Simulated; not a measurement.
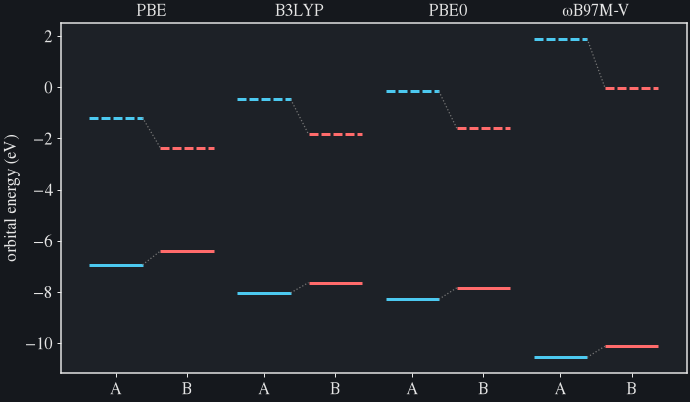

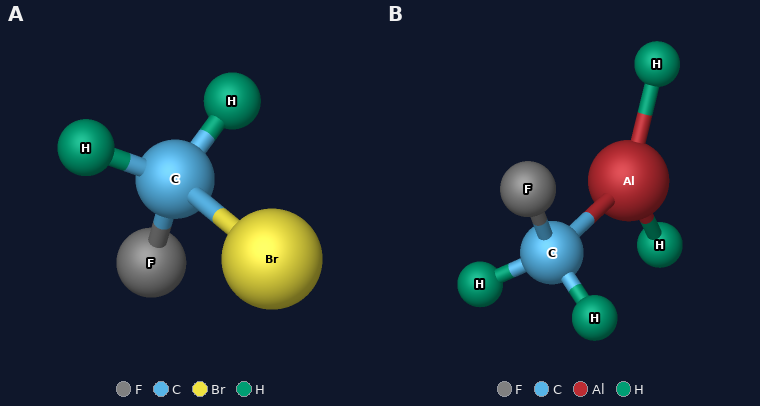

One change: A, CH₂BrF (SMILES FCBr), becomes B, CH₄AlF (SMILES F[CH2][AlH2]). Br on C is replaced by AlH₂. HOMO (solid) and LUMO (dashed) computed in def2-TZVPP at PBE0-D4/def2-TZVP geometries, both minima by their frequencies, gas phase. Empty levels above zero depend strongly on the basis.

### What does the change do to HOMO and LUMO?

PBE: the HOMO rises by 0.53 eV, the LUMO falls by 1.18 eV, and the separation goes from 5.75 to 4.03 eV. B3LYP: the HOMO rises by 0.40 eV, the LUMO falls by 1.36 eV, and the separation goes from 7.56 to 5.80 eV. PBE0: the HOMO rises by 0.44 eV, the LUMO falls by 1.44 eV, and the separation goes from 8.13 to 6.24 eV. ωB97M-V: the HOMO rises by 0.43 eV, the LUMO falls by 1.91 eV, and the separation goes from 12.45 to 10.11 eV.

### Do the functionals agree on the effect?

They agree on the direction for both levels; the HOMO shift lies between 0.40 and 0.53 eV and the LUMO shift between −1.91 and −1.18 eV, while the separations themselves differ by up to 6.7 eV between functionals.
